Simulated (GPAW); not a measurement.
# OH/Hf(0001): simulated STM images

Wanted: filled- and empty-state images of OH/Hf(0001), with its work function.

Method: GPAW, PAW setups; slab in vacuum, relaxation, in the first sound run; inputs show where later runs differ, in GPAW 26.7.0.

**1. The structure**

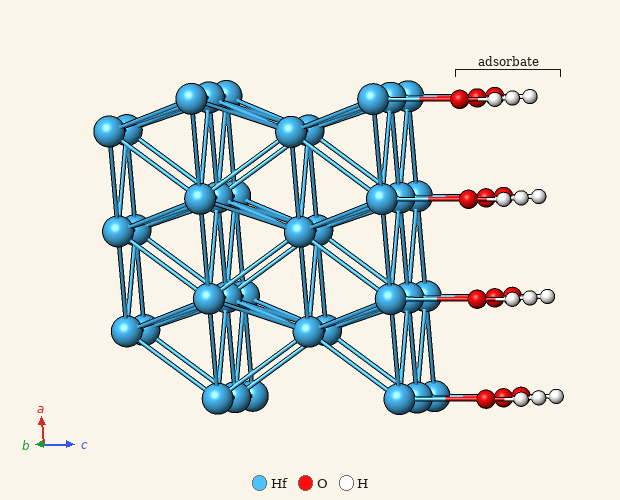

The cell as given, from the side, with the c axis across the page (hafnium blue, oxygen red, hydrogen white). 3×2×1 cells are drawn. Some periodic images of atoms are drawn too.

The cell holds 6 atoms: 4 Hf, 1 O and 1 H. Cell: a = 3.200 Å, b = 3.200 Å, c = 28.984 Å, α = 90.0°, β = 90.0°, γ = 60.0°. Vacuum lies along c.

Structure file:

```
Hf O H
1.0
     3.20000    0.00000    0.00000
     1.60000    2.77128    0.00000
     0.00000    0.00000   28.98360
Hf O H
4 1 1
Direct
  0.66667 0.66667 0.31052
  0.00000 0.00000 0.39785
  0.66667 0.66667 0.48518
  0.00000 0.00000 0.57252
  0.00000 0.00000 0.65567
  0.00000 0.00000 0.68948
```

**2. Relaxation**

Forces are removed first; all later runs use this geometry. The lowest 2 atoms are held at bulk positions and keep their forces.

Contents of run.py:

```python
import json
import numpy as np
from ase import Atoms
from ase.constraints import FixAtoms
from ase.optimize import BFGS
from gpaw import GPAW, PW

slab = Atoms(
    ['Hf', 'Hf', 'Hf', 'Hf', 'O', 'H'],
    positions=[
        [3.20000, 1.84752, 9.00000],
        [0.00000, 0.00000, 11.53120],
        [3.20000, 1.84752, 14.06240],
        [0.00000, 0.00000, 16.59360],
        [0.00000, 0.00000, 19.00360],
        [0.00000, 0.00000, 19.98360]],
    cell=[[3.2, 0.0, 0.0], [1.6, 2.77128, 0.0], [0.0, 0.0, 28.9836]],
    pbc=[True, True, False])

slab.calc = GPAW(mode=PW(500), xc='PBE', kpts={'size': (11, 11, 1), 'gamma': True},
                 occupations={'name': 'fermi-dirac', 'width': 0.1}, nbands='160%',
                 convergence={'density': 1e-05}, maxiter=200,
                 poissonsolver={'dipolelayer': 'xy'},
                 symmetry={'tolerance': 1e-3, 'extra_ids': [1, 1, 0, 0, 0, 0]}, txt='slab.txt')
result = {}
slab.set_constraint(FixAtoms([0, 1]))
path = []
opt = BFGS(slab, maxstep=0.2)
opt.attach(lambda: path.append((slab.get_potential_energy(), slab.positions.tolist(), slab.get_forces().tolist())))
result['relaxed'] = bool(opt.run(fmax=0.03, steps=40))
result['path'] = path
energy = slab.get_potential_energy()
fermi = slab.calc.get_fermi_level()
v = slab.calc.get_electrostatic_potential().mean((0, 1)) - fermi
n = slab.calc.get_pseudo_density().mean((0, 1))
L = slab.cell[2, 2]
z = np.arange(len(v)) * L / len(v)
low, high = slab.positions[:, 2].min(), slab.positions[:, 2].max()
below, above = np.interp([low - 6.8, high + 6.8], z, v)
slopes = [np.interp(x, z, np.gradient(v, z)) for x in (low - 6.8, high + 6.8)]
eps = np.array([[slab.calc.get_eigenvalues(k, s) for k in range(len(slab.calc.get_ibz_k_points()))]
                for s in range(slab.calc.get_number_of_spins())]) - fermi
top, bottom = eps[eps < 0].max(), eps[eps > 0].min()
dipole = slab.get_dipole_moment()[2]
print(f'energy {energy:.4f} eV, Fermi level {fermi:.4f} eV, dipole {dipole:.5f} e A')
print(f'potential 6.8 A off the faces, from the Fermi level: lower {below:.4f} eV, upper {above:.4f} eV')
print(f'slope of the potential there: lower {slopes[0]:.5f}, upper {slopes[1]:.5f} eV/A')
print(f'nearest levels on the mesh: {top:.4f} and {bottom:.4f} eV')
print('magnetic moment', round(slab.get_magnetic_moment(), 3))
result.update(energy=energy, fermi=fermi, dipole=dipole, below=below, above=above, slopes=slopes, edges=[top, bottom],
              z=z.tolist(), v=v.tolist(), n=n.tolist(), positions=slab.positions.tolist(),
              forces=slab.get_forces(apply_constraint=False).tolist(), moments=slab.get_magnetic_moments().tolist())
json.dump(result, open('result.json', 'w'))
```

Command:

```bash
> OMP_NUM_THREADS=1 OPENBLAS_NUM_THREADS=1 python run.py
```

What it wrote:

```text
Step          Energy          fmax
BFGS:    0      -38.385904        4.052571
BFGS:    1      -38.789299        4.057513
BFGS:    2      -39.626549        4.337644
BFGS:    3      -39.795827        3.346624
BFGS:    4      -39.630547        8.179704
BFGS:    5      -39.932475        1.337345
BFGS:    6      -39.950385        0.503468
BFGS:    7      -39.955545        0.341641
BFGS:    8      -39.959137        0.523088
BFGS:    9      -39.982464        1.178685
BFGS:   10      -39.990462        0.833193
BFGS:   11      -39.995019        0.137103
BFGS:   12      -39.995630        0.141501
BFGS:   13      -39.999200        0.427919
BFGS:   14      -40.003839        0.597626
BFGS:   15      -40.010022        0.555715
BFGS:   16      -40.014589        0.263767
BFGS:   17      -40.018028        0.081423
BFGS:   18      -40.014529        0.297150
BFGS:   19      -40.018549        0.067464
BFGS:   20      -40.018634        0.042587
BFGS:   21      -40.018660        0.009956
energy -39.9350 eV, Fermi level 1.9894 eV, dipole 0.13803 e A
potential 6.8 A off the faces, from the Fermi level: lower 4.3453 eV, upper 1.5173 eV
slope of the potential there: lower 0.00030, upper 0.00013 eV/A
nearest levels on the mesh: -0.0292 and 0.0224 eV
magnetic moment 0.0
```

It took 75 min on 1 thread of Arm Neoverse V1, shared host; peak memory 0.32 GiB.

The steps of the relaxation:

| step | energy less that of the first step (eV) | largest force (eV/Å) |
| --- | --- | --- |
| 1 | 0.0000 | 4.0526 |
| 2 | -0.4104 | 4.0575 |
| 3 | -1.2436 | 4.3376 |
| 4 | -1.4126 | 3.3466 |
| 5 | -1.2475 | 8.1797 |
| 6 | -1.5493 | 1.3373 |
| 7 | -1.5672 | 0.5035 |
| 8 | -1.5725 | 0.3416 |
| 9 | -1.5762 | 0.5231 |
| 10 | -1.6037 | 1.1787 |
| 11 | -1.6139 | 0.8332 |
| 12 | -1.6183 | 0.1371 |
| 13 | -1.6189 | 0.1415 |
| 14 | -1.6224 | 0.4279 |
| 15 | -1.6268 | 0.5976 |
| 16 | -1.6328 | 0.5557 |
| 17 | -1.6374 | 0.2638 |
| 18 | -1.6413 | 0.0814 |
| 19 | -1.6383 | 0.2972 |
| 20 | -1.6418 | 0.0675 |
| 21 | -1.6420 | 0.0426 |
| 22 | -1.6420 | 0.0100 |

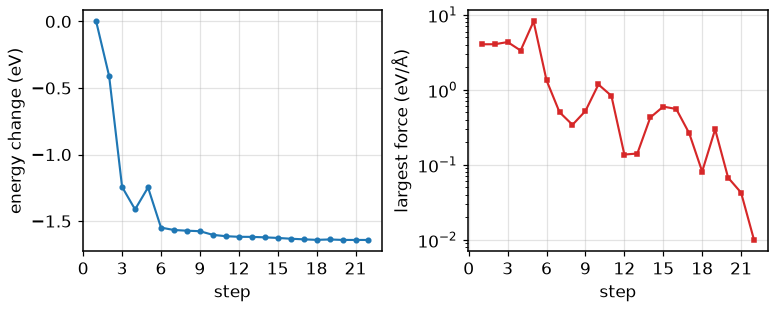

Energy and largest force along the relaxation.

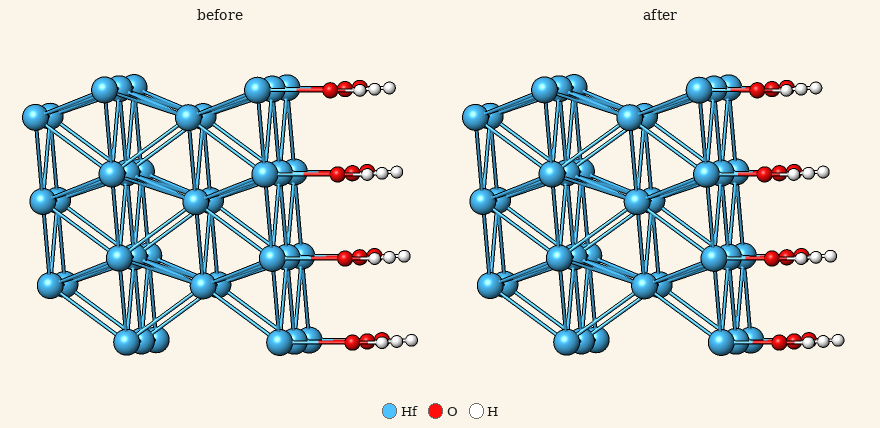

The structure before and after the relaxation, drawn at the same scale.

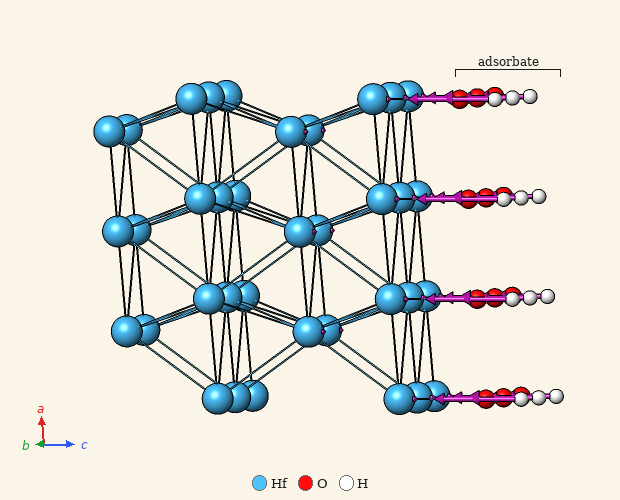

Displacements in the relaxation, exaggerated; the longest in the cell stands for 0.45 Å. 3×2×1 cells are drawn. Some periodic images of atoms are drawn too.

The atoms that moved most (Å):

| atom | dx | dy | dz | length |
| --- | --- | --- | --- | --- |
| H6 | 0.000 | 0.000 | -0.448 | 0.448 |
| O5 | 0.000 | 0.000 | -0.433 | 0.433 |
| Hf4 | 0.000 | 0.000 | 0.054 | 0.054 |
| Hf3 | 0.000 | 0.000 | 0.044 | 0.044 |

The relaxed structure:

```cif
data_structure
_symmetry_space_group_name_H-M 'P 1'
_symmetry_Int_Tables_number 1
_cell_length_a 3.2000
_cell_length_b 3.2000
_cell_length_c 28.9836
_cell_angle_alpha 90.000
_cell_angle_beta 90.000
_cell_angle_gamma 60.000
_cell_volume 257.03
loop_
_atom_site_label
_atom_site_type_symbol
_atom_site_fract_x
_atom_site_fract_y
_atom_site_fract_z
_atom_site_occupancy
Hf1 Hf 0.66667 0.66667 0.31052 1
Hf2 Hf 0.00000 0.00000 0.39785 1
Hf3 Hf 0.66667 0.66667 0.48672 1
Hf4 Hf 0.00000 0.00000 0.57438 1
O5 O 0.00000 0.00000 0.64074 1
H6 H 0.00000 0.00000 0.67401 1
```

This step gave:

```yaml
dipole_along_the_normal: 0.1380 e·Å
levels_nearest_the_fermi_level_on_the_mesh: -0.02922, 0.02240 eV from the Fermi level
upper_work_function: 1.517 eV
lower_work_function: 4.345 eV
```

The electrostatic potential energy of an electron (without an applied field's), less the Fermi level, planar mean oscillates, so the rows of the table below give means over windows of 2.61 Å about each position, cut where the curve ends. Its maxima inside the range that stand out by 2 % of the span (Å: eV): 2.7: 4.35, 10.2: -0.425, 12.8: -0.402, 15.4: -0.748, 18.0: 0.813, 19.2: 1.21. Its minima: 9.0: -22.8, 11.5: -22.6, 14.1: -22.6, 16.6: -23.0, 18.5: -6.73, 19.6: -0.131.

Electrostatic potential energy of an electron (without an applied field's), less the Fermi level, planar mean against z; means over each step:

| z (Å) | electrostatic potential energy of an electron (without an applied field's), less the Fermi level, planar mean (eV) |
| --- | --- |
| 1.30 | 4.24 |
| 3.92 | 4.34 |
| 6.53 | 3.53 |
| 9.14 | -9.69 |
| 11.75 | -9.51 |
| 14.36 | -9.64 |
| 16.97 | -9.70 |
| 19.58 | -0.466 |
| 22.19 | 1.50 |
| 24.80 | 1.52 |
| 27.41 | 1.53 |

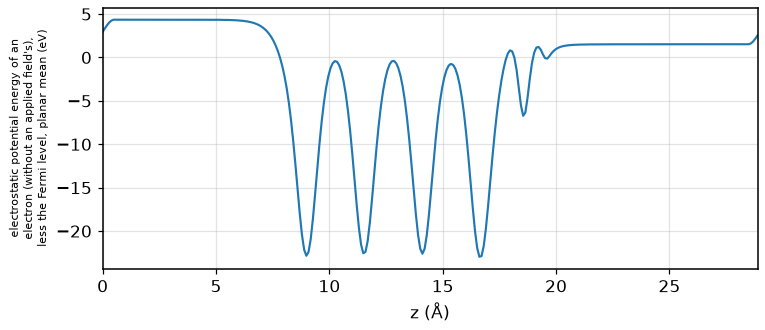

Electrostatic potential energy of an electron (without an applied field's), less the Fermi level, planar mean against z.

The pseudo valence density, planar mean oscillates, so the rows of the table below give means over windows of 2.51 Å about each position, cut where the curve ends. Its maxima inside the range that stand out by 2 % of the span (Å: e/Å³): 9.1: 1.15, 11.6: 1.16, 14.1: 1.18, 16.6: 1.19, 18.5: 0.817. Its minima: 10.2: 0.193, 12.8: 0.183, 15.5: 0.184, 17.6: 0.187.

Table of pseudo valence density, planar mean by z; means over each step:

| z (Å) | pseudo valence density, planar mean (e/Å³) |
| --- | --- |
| 3.76 | 4.8e-5 |
| 6.27 | 0.0110 |
| 8.79 | 0.510 |
| 11.29 | 0.537 |
| 13.80 | 0.535 |
| 16.31 | 0.528 |
| 18.82 | 0.348 |
| 21.33 | 0.00303 |
| 23.84 | 1.1e-5 |

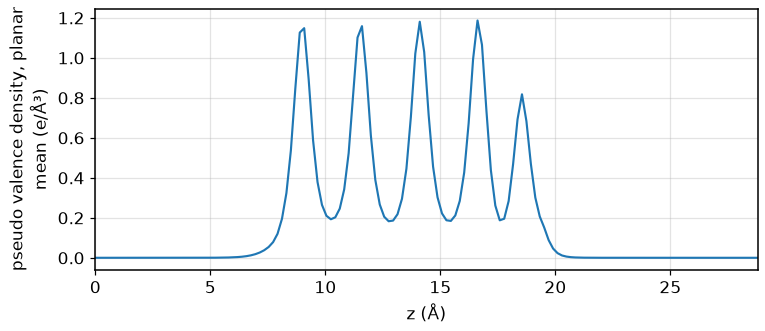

Pseudo valence density, planar mean, plotted against z.

The relaxation lowered the energy of the cell by 1.64 eV (energies extrapolated to zero smearing; the optimiser's log prints free energies). The largest force left on a free atom is 0.0100 eV/Å.

**3. Plane waves, PBE**

The work function is the vacuum plateau of the electrostatic potential less the Fermi level; a dipole layer lets the two faces have plateaus of their own.

This step: GPAW, PAW setups; slab in vacuum (GPAW 26.7.0).

run.py: that of step 2 with these lines changed.

```diff
@@ -3,4 +3,3 @@
 from ase import Atoms
-from ase.constraints import FixAtoms
-from ase.optimize import BFGS
+from ase.dft.stm import STM
 from gpaw import GPAW, PW
@@ -12,6 +11,6 @@
         [0.00000, 0.00000, 11.53120],
-        [3.20000, 1.84752, 14.06240],
-        [0.00000, 0.00000, 16.59360],
-        [0.00000, 0.00000, 19.00360],
-        [0.00000, 0.00000, 19.98360]],
+        [3.20000, 1.84752, 14.10678],
+        [0.00000, 0.00000, 16.64764],
+        [-0.00000, 0.00000, 18.57084],
+        [0.00000, -0.00000, 19.53517]],
     cell=[[3.2, 0.0, 0.0], [1.6, 2.77128, 0.0], [0.0, 0.0, 28.9836]],
@@ -23,10 +22,4 @@
                  poissonsolver={'dipolelayer': 'xy'},
-                 symmetry={'tolerance': 1e-3, 'extra_ids': [1, 1, 0, 0, 0, 0]}, txt='slab.txt')
+                 symmetry={'tolerance': 1e-3}, txt='slab.txt')
 result = {}
-slab.set_constraint(FixAtoms([0, 1]))
-path = []
-opt = BFGS(slab, maxstep=0.2)
-opt.attach(lambda: path.append((slab.get_potential_energy(), slab.positions.tolist(), slab.get_forces().tolist())))
-result['relaxed'] = bool(opt.run(fmax=0.03, steps=40))
-result['path'] = path
 energy = slab.get_potential_energy()
@@ -52,2 +45,16 @@
               forces=slab.get_forces(apply_constraint=False).tolist(), moments=slab.get_magnetic_moments().tolist())
+
+# Images need the states of the whole zone, up to time reversal
+slab.calc = slab.calc.fixed_density(symmetry={'point_group': False}, txt='states.txt', nbands='220%',
+                                    convergence={'bands': 'CBM+0.8'})
+stm = STM(slab)
+result['stm'] = []
+for bias in [-0.5, 0.5]:
+    height = high + 4.0
+    current = stm.get_averaged_current(bias, height)
+    x, y, h = stm.scan(bias, current)
+    i, f = divmod(height / L * stm.ldos.shape[2], 1)
+    I = abs((1 - f) * stm.ldos[:, :, int(i)] + f * stm.ldos[:, :, int(i) + 1])
+    print(f'bias {bias} V: mean current at 4.0 A {current:.4e}, corrugation {np.ptp(h):.4f} A')
+    result['stm'].append(dict(bias=bias, current=current, h=(h - high).tolist(), I=I.tolist()))
 json.dump(result, open('result.json', 'w'))
```

What it wrote:

```text
energy -39.9350 eV, Fermi level 1.9895 eV, dipole 0.13809 e A
potential 6.8 A off the faces, from the Fermi level: lower 4.3455 eV, upper 1.5168 eV
slope of the potential there: lower 0.00030, upper 0.00013 eV/A
nearest levels on the mesh: -0.0292 and 0.0223 eV
magnetic moment 0.0
bias -0.5 V: mean current at 4.0 A 2.1061e-06, corrugation 0.0499 A
bias 0.5 V: mean current at 4.0 A 4.9970e-05, corrugation 0.0377 A
```

Run time: 10 min. Hardware: 1 thread; peak memory 0.87 GiB.

Numbers from this step:

```
dipole along the normal                    : 0.1381 e·Å
levels nearest the Fermi level on the mesh : -0.02920, 0.02234 eV from the Fermi level
corrugation -0.5                           : 0.04991 Å
corrugation 0.5                            : 0.03769 Å
```

[end of part 1 of 2]

[Logs are printed without paths, hosts, clocks, repeated set-up lines and the standing remarks that a program may print on its own settings, such as how far it seeks lower states.]

[Hosts, paths, dates, database ids (printed as entryN), source tags and the programs' standing remarks are cut or masked in the printed files.]
